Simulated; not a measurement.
LaAg: geometry relaxation

System: LaAg (Pm-3m, 2 atoms in the cell).
Method: DFT PBE, scalar-relativistic, plane waves, PAW, no spin polarisation.

The structure was built on a prototype by a generator; it need not be a known phase.

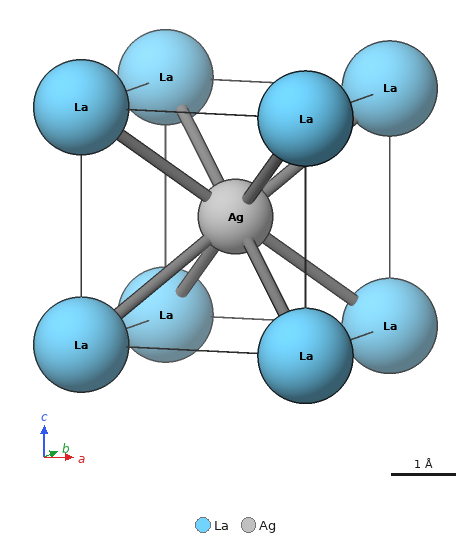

Fig. 1: The starting structure (ball-and-stick view of the cell of the calculation, seen slightly off an axis). An atom can appear more than once, as a periodic image.

### Input
```yaml
crystal:
  lattice:
    - [3.7600005659, 0.0, 0.0]
    - [0.0, 3.7600005659, 0.0]
    - [0.0, 0.0, 3.7600005659]
  atoms:
    - { symbol: La, position: [0.0, 0.0, 0.0] }
    - { symbol: Ag, position: [0.5, 0.5, 0.5] }
basis:
  ecutwfc: 420
kpoints:
  mp_grid: { grid: [12, 12, 12] }
hamiltonian:
  xc: pbe
scf:
  occupations: { method: gaussian, width: 0.1 }
output:
  forces: true
  stress: true
  eigenvalues: true
relax:
  adjacent_minimum: "off"
  f_tol: 0.005
  max_steps: 80
  cell: { stress_tol: 0.05 }
```

Launched with:
```bash
dft run input.yaml --threads 4 --pin off --max-ram 10240MiB --backend cpu --events-out ev --progress --plain --runs-dir out
```

### The program's output
```
Engine: dft, aarch64-unknown-linux-gnu
Pseudopotentials: kind: paw
Pseudopotential: La, paw, valence charge 11, recommended cutoff 420 eV (normal), La.paw
Pseudopotential: Ag, paw, valence charge 19, recommended cutoff 420 eV (normal), Ag.paw
Functional definition: PBE
  parameter kappa = 0.804
  parameter beta = 0.06672455060314922
  exchange = pbe_x(kappa = kappa, mu = beta*pi^2/3)
  correlation = pbe_c(beta = beta)
Crystal: 2 atoms, lattice volume = 53.157 Å³
Basis set: ecut = 420 eV, 1021 PW (Γ), exchange–correlation on 54×54×54 points (8 copies of the dense FFT grid, shifted against one another)
Bands: 19, of which v1, the nominal top of the filled ones, is band 15 counted from 1 (14 counted from 0)
Symmetry: 48 space group operations
Space group: Pm-3m (ITA 221), of the structure as read, at distance tolerance 3.8e-5 Å
k-points: 84 of 1728
Non-local potential: La, projectors of the file, l = 0: 3, l = 1: 2, l = 2: 2, l = 3: 3
Non-local potential: Ag, projectors of the file, l = 0: 3, l = 1: 2, l = 2: 2, l = 3: 1
PAW form: soft (Blöchl's): semilocal exchange-correlation on the pseudo side does not see the compensation charge
PAW one-centre angular grid: La, 590 points (default); XC on 64 Gauss nodes
PAW one-centre angular grid: Ag, 590 points (default); XC on 64 Gauss nodes
Initial density: superposition of atomic densities (neutral atoms: chi_scale 0, normalization atom), corrected by the library's trained network
Initial wavefunctions: pseudopotential atomic-orbital guess
Functional: x = pbe(κ = 0.804, μ = 0.2195149727645171), c = pbe(β = 0.06672455060314922)
SCF iter   1: F=—  HF=-13841.156927 eV  |F-HF|=—  |Δ(HF+E_count)|=         —  Δρ=1.83e-3  dr2=2.38e-3  ethr=1.77e-3  ⟨swp⟩=3.6  Hψ=5866  notcnv=0
preconditioner: auto → Kerker (q_TF=auto, 2.480 Å⁻¹)  [metal: Δε(μ)=0.021 eV  Ē_g=8.959 eV  σ=0.100 eV  W_gap=0.12  n_scr=18 (ndim 8)  ℏωp=22.8 eV  f_vac=0.000  D(μ)=2.03/eV (n_scr^D=18)]
SCF iter   2: F=—  HF=-13841.156737 eV  |F-HF|=—  |Δ(HF+E_count)|=   1.90e-4  Δρ=1.21e-3  dr2=1.11e-3  ethr=7.94e-6  ⟨swp⟩=2.6  Hψ=3522  notcnv=0
SCF iter   3: F=—  HF=-13841.156508 eV  |F-HF|=—  |Δ(HF+E_count)|=   2.29e-4  Δρ=1.66e-4  dr2=1.04e-5  ethr=3.68e-6  ⟨swp⟩=2.7  Hψ=2514  notcnv=0
SCF iter   4: F=—  HF=-13841.156501 eV  |F-HF|=—  |Δ(HF+E_count)|=   6.14e-6  Δρ=6.15e-5  dr2=1.91e-6  ethr=3.48e-8  ⟨swp⟩=2.3  Hψ=2878  notcnv=0
SCF iter   5: F=—  HF=-13841.156501 eV  |F-HF|=—  |Δ(HF+E_count)|=   1.69e-7  Δρ=2.84e-5  dr2=3.65e-7  ethr=6.36e-9  ⟨swp⟩=2.0  Hψ=2722  notcnv=0
SCF iter   6: F=-13841.156501 eV  HF=-13841.156501 eV  |F-HF|=5.99e-9  |Δ(HF+E_count)|=   3.31e-8  Δρ=5.23e-6  dr2=1.12e-8  ethr=3.33e-10  ⟨swp⟩=6.8  Hψ=7299  notcnv=0
SCF 1 converged in 6 iterations: F = -13841.156501 eV  dr2 = 1.12e-8
  greatest PAW one-centre occupation: 1.001 electrons in one spin orbital (limit 2), on the Ag atom at site 1 (counted from 0), in its partial waves of l = 0
relax step   1: F+E_penalty+E_count = -13841.15650118 eV  Δ(F+E_penalty+E_count) = +0.000e0 eV  max|allowed force component| = 3.287e-29 eV/Å  Δτ_max = 0.0000 Å  P = +3.198 GPa  Ω = 53.157 Å³  (6 SCF iters, dr2 threshold 1.00e-7 eV, accepted)
Crystal: 2 atoms, lattice volume = 57.225 Å³
Basis set: ecut = 420 eV, 1141 PW (Γ), exchange–correlation on 54×54×54 points (8 copies of the dense FFT grid, shifted against one another)
Initial density: handed on by an earlier stage of this run
Initial wavefunctions: those handed on with the density
iter 1 solved again at ethr=4.05e-4 eV; its pass at ethr=3.10e-3 eV (dr2=1.22e-1 eV) is discarded
SCF iter   1: F=—  HF=-13841.213893 eV  |F-HF|=—  |Δ(HF+E_count)|=         —  Δρ=1.08e-2  dr2=1.24e-1  ethr=4.05e-4  ⟨swp⟩=1.5  Hψ=11721  notcnv=0
preconditioner: auto → Kerker (q_TF=auto, 2.450 Å⁻¹)  [metal: Δε(μ)=0.016 eV  Ē_g=8.946 eV  σ=0.100 eV  W_gap=0.09  n_scr=18 (ndim 8)  ℏωp=22.0 eV  f_vac=0.000  D(μ)=1.92/eV (n_scr^D=18)]
SCF iter   2: F=—  HF=-13841.186257 eV  |F-HF|=—  |Δ(HF+E_count)|=   2.76e-2  Δρ=3.85e-3  dr2=1.18e-2  ethr=4.05e-4  ⟨swp⟩=2.0  Hψ=2590  notcnv=0
SCF iter   3: F=—  HF=-13841.183053 eV  |F-HF|=—  |Δ(HF+E_count)|=   3.20e-3  Δρ=1.98e-3  dr2=3.33e-3  ethr=3.95e-5  ⟨swp⟩=1.7  Hψ=2439  notcnv=0
SCF iter   4: F=—  HF=-13841.182066 eV  |F-HF|=—  |Δ(HF+E_count)|=   9.87e-4  Δρ=3.62e-4  dr2=5.19e-5  ethr=1.11e-5  ⟨swp⟩=2.0  Hψ=2558  notcnv=0
SCF iter   5: F=—  HF=-13841.182073 eV  |F-HF|=—  |Δ(HF+E_count)|=   6.89e-6  Δρ=1.02e-4  dr2=7.26e-6  ethr=1.73e-7  ⟨swp⟩=2.1  Hψ=2869  notcnv=0
SCF iter   6: F=-13841.182072 eV  HF=-13841.182072 eV  |F-HF|=1.77e-9  |Δ(HF+E_count)|=   6.75e-7  Δρ=1.20e-5  dr2=8.04e-8  ethr=6.67e-10  ⟨swp⟩=6.9  Hψ=9730  notcnv=0
SCF 2 converged in 6 iterations: F = -13841.182072 eV  dr2 = 8.04e-8
relax step   2: F+E_penalty+E_count = -13841.18207222 eV  Δ(F+E_penalty+E_count) = -2.557e-2 eV  max|allowed force component| = 1.473e-29 eV/Å  Δτ_max = 0.0000 Å  P = -0.877 GPa  Ω = 57.225 Å³  energy of the carried Pulay correction = -5.838e-4 eV  (6 SCF iters, dr2 threshold 2.00e-7 eV, accepted)
Crystal: 2 atoms, lattice volume = 56.298 Å³
iter 1 solved again at ethr=2.03e-5 eV; its pass at ethr=3.10e-3 eV (dr2=6.08e-3 eV) is discarded
SCF iter   1: F=—  HF=-13841.186469 eV  |F-HF|=—  |Δ(HF+E_count)|=         —  Δρ=2.43e-3  dr2=6.02e-3  ethr=2.03e-5  ⟨swp⟩=1.7  Hψ=11144  notcnv=0
preconditioner: auto → Kerker (q_TF=auto, 2.457 Å⁻¹)  [metal: Δε(μ)=0.015 eV  Ē_g=8.754 eV  σ=0.100 eV  W_gap=0.08  n_scr=18 (ndim 8)  ℏωp=22.1 eV  f_vac=0.000  D(μ)=2.17/eV (n_scr^D=18)]
SCF iter   2: F=—  HF=-13841.185168 eV  |F-HF|=—  |Δ(HF+E_count)|=   1.30e-3  Δρ=8.36e-4  dr2=4.72e-4  ethr=2.01e-5  ⟨swp⟩=2.0  Hψ=2092  notcnv=0
SCF iter   3: F=—  HF=-13841.185046 eV  |F-HF|=—  |Δ(HF+E_count)|=   1.21e-4  Δρ=4.34e-4  dr2=1.42e-4  ethr=1.57e-6  ⟨swp⟩=2.2  Hψ=2478  notcnv=0
SCF iter   4: F=—  HF=-13841.185009 eV  |F-HF|=—  |Δ(HF+E_count)|=   3.72e-5  Δρ=6.75e-5  dr2=1.77e-6  ethr=4.75e-7  ⟨swp⟩=2.0  Hψ=2495  notcnv=0
SCF iter   5: F=-13841.185009 eV  HF=-13841.185009 eV  |F-HF|=3.29e-8  |Δ(HF+E_count)|=   2.16e-7  Δρ=1.48e-5  dr2=1.07e-7  ethr=6.67e-10  ⟨swp⟩=8.0  Hψ=9032  notcnv=0
SCF 3 converged in 5 iterations: F = -13841.185009 eV  dr2 = 1.07e-7
relax step   3: F+E_penalty+E_count = -13841.18500932 eV  Δ(F+E_penalty+E_count) = -2.937e-3 eV  max|allowed force component| = 1.551e-29 eV/Å  Δτ_max = 0.0000 Å  P = -0.081 GPa  Ω = 56.298 Å³  energy of the carried Pulay correction = -4.546e-4 eV  (5 SCF iters, dr2 threshold 2.00e-7 eV, accepted)
Crystal: 2 atoms, lattice volume = 56.210 Å³
Basis set: ecut = 420 eV, 1045 PW (Γ), exchange–correlation on 54×54×54 points (8 copies of the dense FFT grid, shifted against one another)
iter 1 solved again at ethr=1.70e-7 eV; its pass at ethr=3.10e-3 eV (dr2=5.11e-5 eV) is discarded
SCF iter   1: F=—  HF=-13841.185053 eV  |F-HF|=—  |Δ(HF+E_count)|=         —  Δρ=2.41e-4  dr2=5.96e-5  ethr=1.70e-7  ⟨swp⟩=2.0  Hψ=10864  notcnv=0
preconditioner: auto → Kerker (q_TF=auto, 2.457 Å⁻¹)  [metal: Δε(μ)=0.005 eV  Ē_g=8.792 eV  σ=0.100 eV  W_gap=0.03  n_scr=18 (ndim 8)  ℏωp=22.1 eV  f_vac=0.000  D(μ)=2.14/eV (n_scr^D=18)]
SCF iter   2: F=—  HF=-13841.185056 eV  |F-HF|=—  |Δ(HF+E_count)|=   2.87e-6  Δρ=8.08e-5  dr2=4.88e-6  ethr=1.70e-7  ⟨swp⟩=2.0  Hψ=2077  notcnv=0
SCF iter   3: F=—  HF=-13841.185045 eV  |F-HF|=—  |Δ(HF+E_count)|=   1.09e-5  Δρ=4.36e-5  dr2=1.51e-6  ethr=1.63e-8  ⟨swp⟩=1.9  Hψ=2087  notcnv=0
SCF iter   4: F=-13841.185044 eV  HF=-13841.185044 eV  |F-HF|=1.52e-9  |Δ(HF+E_count)|=   4.29e-7  Δρ=6.63e-6  dr2=1.58e-8  ethr=5.50e-11  ⟨swp⟩=5.4  Hψ=7888  notcnv=0
SCF 4 converged in 4 iterations: F = -13841.185044 eV  dr2 = 1.58e-8
relax step   4: F+E_penalty+E_count = -13841.18504443 eV  Δ(F+E_penalty+E_count) = -3.512e-5 eV  max|allowed force component| = 1.183e-30 eV/Å  Δτ_max = 0.0000 Å  P = -0.002 GPa  Ω = 56.210 Å³  energy of the carried Pulay correction = -4.422e-4 eV  (4 SCF iters, dr2 threshold 1.65e-8 eV, accepted)
Initial wavefunctions: pseudopotential atomic-orbital guess (no wavefunctions were taken with the density)
iter 1 solved again at ethr=1.26e-8 eV; its pass at ethr=3.10e-3 eV (dr2=3.78e-6 eV) is discarded
SCF iter   1: F=—  HF=-13841.185415 eV  |F-HF|=—  |Δ(HF+E_count)|=         —  Δρ=1.01e-4  dr2=8.19e-7  ethr=1.26e-8  ⟨swp⟩=4.5  Hψ=12504  notcnv=0
preconditioner: auto → Kerker (q_TF=auto, 2.457 Å⁻¹)  [metal: Δε(μ)=0.005 eV  Ē_g=8.796 eV  σ=0.100 eV  W_gap=0.03  n_scr=18 (ndim 8)  ℏωp=22.1 eV  f_vac=0.000  D(μ)=2.14/eV (n_scr^D=18)]
SCF iter   2: F=—  HF=-13841.185428 eV  |F-HF|=—  |Δ(HF+E_count)|=   1.31e-5  Δρ=5.02e-5  dr2=2.25e-7  ethr=2.73e-9  ⟨swp⟩=2.0  Hψ=2671  notcnv=0
SCF iter   3: F=—  HF=-13841.185430 eV  |F-HF|=—  |Δ(HF+E_count)|=   2.33e-6  Δρ=1.35e-5  dr2=1.83e-8  ethr=7.49e-10  ⟨swp⟩=2.0  Hψ=2065  notcnv=0
SCF iter   4: F=—  HF=-13841.185430 eV  |F-HF|=—  |Δ(HF+E_count)|=   1.16e-7  Δρ=1.07e-6  dr2=6.98e-10  ethr=6.09e-11  ⟨swp⟩=2.0  Hψ=2709  notcnv=0
SCF iter   5: F=-13841.185430 eV  HF=-13841.185430 eV  |F-HF|=5.46e-12  |Δ(HF+E_count)|=  2.40e-10  Δρ=1.97e-7  dr2=1.34e-11  ethr=1.00e-12  ⟨swp⟩=6.2  Hψ=8899  notcnv=0
SCF 5 converged in 5 iterations: F = -13841.185430 eV  dr2 = 1.34e-11
relax step   5: F+E_penalty+E_count = -13841.18543040 eV  Δ(F+E_penalty+E_count) = -3.860e-4 eV  max|allowed force component| = 4.865e-30 eV/Å  Δτ_max = 0.0000 Å  P = -0.008 GPa  Ω = 56.210 Å³  stress off target by 7.71e-3 GPa  SCF on the basis re-selected at this cell (its energy is not comparable with the rows above)  (5 SCF iters)
```

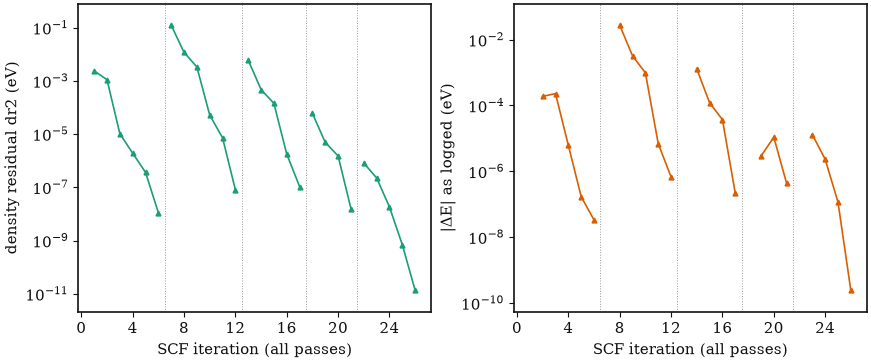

Fig. 2: Convergence of the self-consistent field: density residual dr2 and size of the energy change against the SCF iteration. The dotted lines part the SCF passes of the relaxation: geometry steps, rejected trials and re-solves on a re-selected basis. The 5 passes take 4 to 6 iterations each, 26 in all.

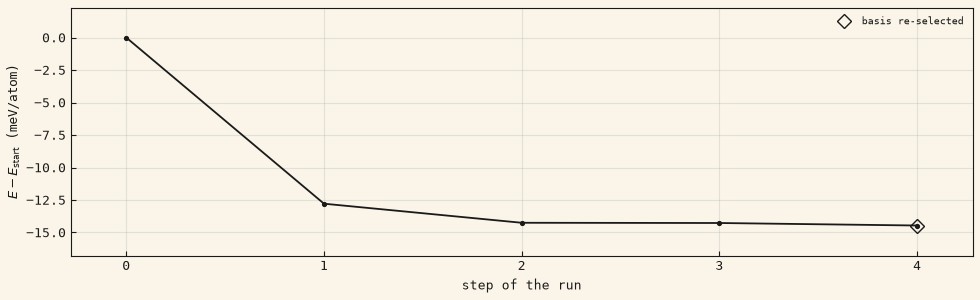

Fig. 3: Progress of the relaxation, step by step (the first geometry is step 0 here and step 1 in the log).

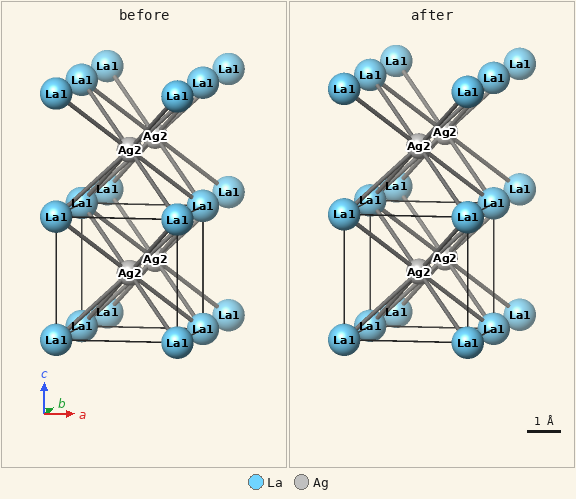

Fig. 4: Before (left) and after (right) the relaxation, at one scale (ball-and-stick view of the cell of the calculation, repeated 1 × 2 × 2, seen slightly off an axis). The atoms keep their places relative to the cell (all moves are under 0.005 Å). The drawn cell changes as follows: a = b = c 3.760 → 3.831 Å (+1.9 %); the volume changes by +5.7 %. Among the contacts that change: La1–Ag2 3.256 → 3.317 Å. The space group stays Pm-3m (No. 221). After 3 geometry steps the energy has fallen by 14.3 meV per atom. All forces vanish by symmetry, so only the cell relaxes. The pressure goes from 3.20 to −0.01 GPa. A last SCF at the same geometry on a re-selected plane-wave basis shifts the energy by −0.2 meV per atom. (Atoms are counted from 1 in the order of the input.)

```
basis re-selected at this cell: Δ(F+E_penalty+E_count) = -3.860e-4 eV, ΔP = -0.006 GPa vs the last step (what re-selecting the basis moved, of the pressure what is left beyond the Pulay correction that the steps carried, after the strain that the cell walked since its last selection, with what the two solves' SCF thresholds leave and, on support functions, any second-order correction that the steps lacked; it is no measure of the basis error at this ecutwfc). This SCF's stress stands 7.71e-3 GPa from its target on what of the cell is left free (relax.cell.stress_tol is 5.00e-2 GPa) and its largest allowed force component is 4.86e-30 eV/Å (relax.f_tol is 5.00e-3 eV/Å): within both
SCF converged after 5 iterations
Free energy (F): -13841.185430 eV
Harris-Foulkes:  -13841.185430 eV  (|F-HF|=5.46e-12)
Internal energy: -13841.174753 eV  (E = F + TS)
E sigma→0 (E₀):  -13841.180092 eV
Entropy (-TS):   -0.010677 eV (-5.339 meV/atom)
Fermi energy:    12.679744 eV
--- Per-component energies (eV) ---
  E_band       = -360.380169
  E_kinetic    = 718.157084
  E_local      = -3386.237973  (includes V_loc(G=0)·N_el)
  E_nonlocal   = 173.668550
  E_hartree    = 1494.945435
  E_xc         = -323.978978
  E_vxc        = -382.079617  (∫ρ·V_xc dr)
  E_paw        = -9317.285978  (= ΣΔE_a)
  E_vpaw       = -473.779369  (= ΣTr[D̂ρ^β])
  E_aug_tail   = 0.000309  (compensation charges beyond the density's cutoff)
  E_ewald      = -3200.443202
  E_smearing   = -0.010677  (= −TS)
  E_closure    = -0.000000  (closes the sum)
  Σ components = -13841.185430   (vs F -13841.185430, Δ=0.00e0)
--- Forces (eV/Å), atoms counted from 1 ---
  atom   1  La     0.00000000     0.00000000     0.00000000
  atom   2  Ag     0.00000000     0.00000000    -0.00000000
  max |Σ_I F_I| component: 1.34e-29 eV/Å
--- Stress (GPa, compression-positive) ---
       -0.007708      -0.000000       0.000000
       -0.000000      -0.007708      -0.000000
        0.000000      -0.000000      -0.007708
  P = ⅓ Tr σ = -0.0077 GPa (-0.077 kbar)
--- Band table (eV; the first three rows and the last of 84) ---
  k-point 0: bands = ["-79.6431", "-43.0973", "-43.0973", "-43.0973", "-20.5306", "-3.9240", "-3.9240", "-3.9240", "7.5192", "7.5192", "7.5206", "8.1034", "8.1034", "8.1034", "12.8201", "12.8201", "14.0818", "14.0818", "14.0818"]
  k-point 1: bands = ["-79.6431", "-43.0974", "-43.0973", "-43.0973", "-20.5271", "-3.9726", "-3.9207", "-3.9207", "7.5332", "7.5601", "7.6331", "8.1011", "8.1011", "8.1066", "12.8053", "12.8716", "14.0467", "14.0816", "14.0816"]
  k-point 2: bands = ["-79.6431", "-43.0978", "-43.0973", "-43.0973", "-20.5176", "-4.1023", "-3.9115", "-3.9115", "7.5719", "7.6713", "7.9543", "8.0955", "8.0955", "8.1156", "12.7637", "12.9684", "13.9438", "14.0788", "14.0788"]
  k-point 83: bands = ["-79.6430", "-43.0990", "-43.0990", "-43.0990", "-20.3807", "-4.4041", "-4.4041", "-4.4041", "8.0216", "8.0216", "8.0216", "8.4674", "8.4674", "11.0578", "11.0578", "11.0578", "12.7247", "14.1232", "14.1232"]
--- Relaxed structure (4 steps of the walk, 4 accepted, 1 SCFs on fresh bases) ---
  F+E_penalty+E_count = -13841.18543040 eV   max|allowed force component| = 4.865e-30 eV/Å   (the final SCF, on the basis selected at the relaxed cell)
  cell:  # Å, volume = 56.2103 Å³
    - [3.8306450248800985, 2.8888949165808534e-34, -3.851859888774472e-34]
    - [5.4568015090971685e-34, 3.8306450248800985, 1.6049416203226965e-35]
    - [-1.2839532962581572e-34, 1.6049416203226965e-35, 3.8306450248800985]
  atoms:
    - { symbol: La, position: [4.524568780575583e-34, 3.4147688910018023e-35, 3.4147688910018023e-35] }
    - { symbol: Ag, position: [0.5, 0.5, 0.5] }
```

### Trajectory as extended XYZ (Å, eV, eV/Å), 5 frames, from step=1 to step=5
```
2
Lattice="3.7600 0.0000 0.0000 0.0000 3.7600 0.0000 0.0000 0.0000 3.7600" Properties=species:S:1:pos:R:3:forces:R:3 step=1 energy=-13841.15650 pressure_GPa=3.20
La    0.0000    0.0000    0.0000    0.0000   0.0000   0.0000
Ag    1.8800    1.8800    1.8800    0.0000   0.0000   0.0000
2
Lattice="3.8536 0.0000 0.0000 0.0000 3.8536 0.0000 0.0000 0.0000 3.8536" Properties=species:S:1:pos:R:3:forces:R:3 step=2 energy=-13841.18207 pressure_GPa=-0.88
La    0.0000    0.0000    0.0000    0.0000   0.0000   0.0000
Ag    1.9268    1.9268    1.9268    0.0000   0.0000   0.0000
2
Lattice="3.8326 0.0000 0.0000 0.0000 3.8326 0.0000 0.0000 0.0000 3.8326" Properties=species:S:1:pos:R:3:forces:R:3 step=3 energy=-13841.18501 pressure_GPa=-0.08
La    0.0000    0.0000    0.0000    0.0000   0.0000   0.0000
Ag    1.9163    1.9163    1.9163    0.0000   0.0000   0.0000
2
Lattice="3.8306 0.0000 0.0000 0.0000 3.8306 0.0000 0.0000 0.0000 3.8306" Properties=species:S:1:pos:R:3:forces:R:3 step=4 energy=-13841.18504 pressure_GPa=-0.00
La    0.0000    0.0000    0.0000    0.0000   0.0000   0.0000
Ag    1.9153    1.9153    1.9153    0.0000   0.0000   0.0000
2
Lattice="3.8306 0.0000 0.0000 0.0000 3.8306 0.0000 0.0000 0.0000 3.8306" Properties=species:S:1:pos:R:3:forces:R:3 step=5 energy=-13841.18543 pressure_GPa=-0.01
La    0.0000    0.0000    0.0000    0.0000   0.0000   0.0000
Ag    1.9153    1.9153    1.9153    0.0000   0.0000   0.0000
```

### Results in brief

- outcome: converged
- space group (tolerance 0.01 Å): Pm-3m (221)
- electrons treated: 30
- free energy: −13841.1854 eV
- Fermi energy: 12.680 eV
- gap on the k-point mesh: none (metallic)
- pressure: −0.01 GPa
- final volume: 56.21 Å³
- largest force (length of the vector) at the end: under 0.001 eV/Å
- final cell: a = 3.831 Å, b = 3.831 Å, c = 3.831 Å, α = 90.00°, β = 90.00°, γ = 90.00°
- hardware: 4 threads of Arm Neoverse V2, 24 GiB of memory available, shared host
- wall time: 7.7 s (CPU time 29 s)
- peak memory: 0.42 GiB
